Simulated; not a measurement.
# TiSe3: a trial structure relaxed

Where does TiSe3 go from the start given, TiAl3 (D0_22) type (I4/mmm, No. 139)?

Computed with an electronic-structure code (DFT PBE, scalar-relativistic, plane waves, PAW, unless a step's input says otherwise).

## (1) The starting structure

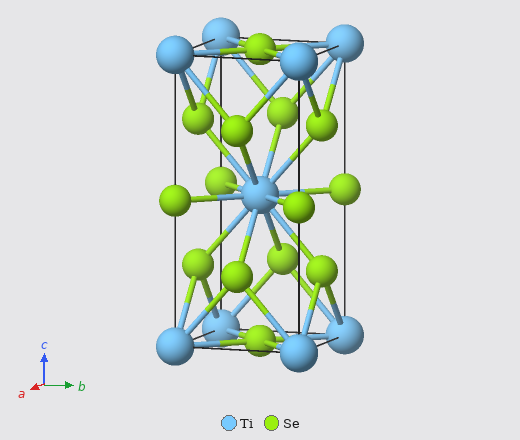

Start, viewed slightly off an axis; titanium blue, selenium green. Atoms on the faces are drawn again on the opposite ones. The cell drawn here is the conventional one.

As a file:

```xyz
4
Lattice="-2.1857 2.1857 4.8824 2.1857 -2.1857 4.8824 2.1857 2.1857 -4.8824" Properties=species:S:1:pos:R:3 pbc="T T T"
Ti    0.0000    0.0000    0.0000
Se    0.0000    0.0000    4.8824
Se    2.1857    0.0000    2.4412
Se    0.0000    2.1857    2.4412
```

## (2) Probe: one point at the start

input.yaml

```yaml
crystal:
  lattice:
    - [-2.1857141634, 2.1857141634, 4.8823744949]
    - [2.1857141634, -2.1857141634, 4.8823744949]
    - [2.1857141634, 2.1857141634, -4.8823744949]
  atoms:
    - { symbol: Ti, position: [0.0, 0.0, 0.0], spin: 1.0 }
    - { symbol: Se, position: [0.5, 0.5, 0.0] }
    - { symbol: Se, position: [0.25, 0.75, 0.5] }
    - { symbol: Se, position: [0.75, 0.25, 0.5] }
basis:
  ecutwfc: 420
kpoints:
  mp_grid: { grid: [6, 6, 6] }
hamiltonian:
  xc: pbe
scf:
  occupations: { method: gaussian, width: 0.1 }
  lower_state_search: "off"
output:
  forces: true
  stress: true
  eigenvalues: true
  populations: true
magnetization:
  spin_polarized: true
```

Launch:

```console
dft run input.yaml --threads 1 --pin off --max-ram 2560MiB --backend cpu --events-out ev --progress --plain --runs-dir out
```

Log (excerpt; [...] marks lines left out):

```text
[...]
SCF converged after 21 iterations
Magnetization: 0.9765 μB (30.4882 up, 29.5118 down)
Absolute magnetization: 1.4839 μB (∫|ρ↑−ρ↓|, with the PAW one-centre terms)
Spin contamination: 0.1149 ħ² per cell (⟨S²⟩ above its minimum at these occupations)
Per-site moments (μB) at R_I (Å): [(1.066189610869275, 1.275064978007388), (-0.04171555206080695, 1.275064978007388), (-0.08367887384677634, 1.275064978007388), (-0.08367887384677632, 1.275064978007388)]
Free energy (F): -18906.310356 eV
[...]
E sigma→0 (E₀):  -18906.299999 eV
Entropy (-TS):   -0.020714 eV (-5.178 meV/atom)
Fermi energy:    9.322078 eV
[...]
--- Forces (eV/Å), atoms counted from 1 ---
  atom   1  Ti    -0.00000000     0.00000000     0.00000000
  atom   2  Se     0.00000000     0.00000000     0.00000000
  atom   3  Se     0.00000000     0.00000000     0.00000000
  atom   4  Se    -0.00000000     0.00000000     0.00000000
[...]
--- Stress (GPa, compression-positive) ---
      -11.347692       0.000000       0.000000
        0.000000     -11.347692       0.000000
        0.000000      -0.000000      -8.102518
  P = ⅓ Tr σ = -10.2660 GPa (-102.660 kbar)
--- Band table (eV; the first three rows and the last of 60) ---
[...]
--- Löwdin populations: 4 sites ---
  site symbol       q [e]    m [muB]
     0     Ti     11.1545     1.2304
     1     Se     16.3490    -0.0509
     2     Se     16.1527    -0.1071
     3     Se     16.1527    -0.1071
  spilling = 0.003187 (of n_electrons = 60.000000)
```

Run time: 32 s. Hardware: 1 thread of Arm Neoverse V1, shared host; peak memory 0.47 GiB.

Site by site:

```csv
atom,moment in the atom's sphere (μB),Löwdin electrons
Ti1,1.07,11.15
Se2,-0.04,16.35
Se3,-0.08,16.15
Se4,-0.08,16.15
```

The Löwdin counts miss 0.19 of the 60 electrons, which the atomic orbitals do not span, so they are no charges.

From the probe: pressure -10.3 GPa, largest force 0.00 eV/Å, gap on this mesh none (metal). With stress or forces this large, a rough relaxation on a coarse mesh goes ahead of the careful one.

(Continued in part 2 of 3.)
